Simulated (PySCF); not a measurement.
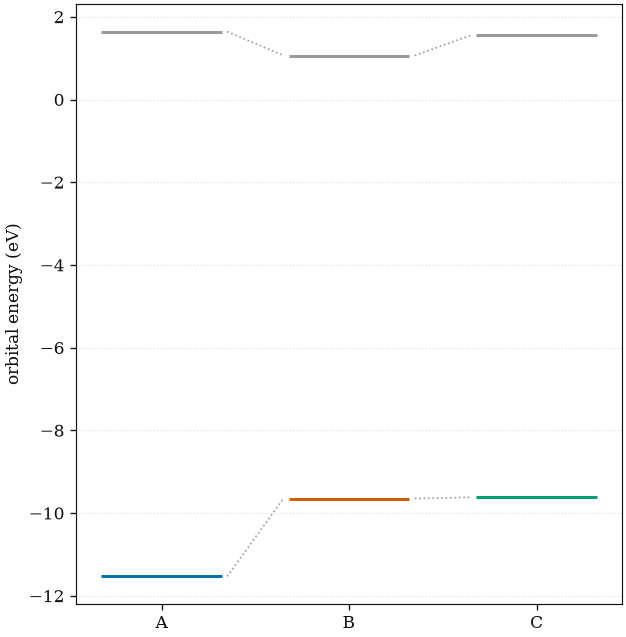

Frontier orbital energies of GeH₄ (germane), SMILES [GeH4], singlet at one geometry, PySCF, at a PBE0-D3(BJ)/def2-SVP geometry (no frequency check). Empty levels are grey, levels within 0.1 eV stand side by side; all columns show the same few orbitals around the gap. Dotted lines join the HOMOs and the LUMOs.

**The columns come from PBE0/def2-SVP, PBE0/def2-TZVP and ωB97X-D/def2-SVPD. Which is which?**

A: ωB97X-D/def2-SVPD (HOMO −11.53, LUMO 1.64, separation 13.18 eV)
B: PBE0/def2-TZVP (HOMO −9.65, LUMO 1.06, separation 10.71 eV)
C: PBE0/def2-SVP (HOMO −9.62, LUMO 1.55, separation 11.17 eV)

Caveats, for all or some of the runs: empty levels above zero depend strongly on the basis.

Timing: 3 timed runs behind this (inputs of 5 atoms) took 1.2 to 3.8 s of wall time each, on one thread of Arm Neoverse V2. The hosts were shared with other jobs.
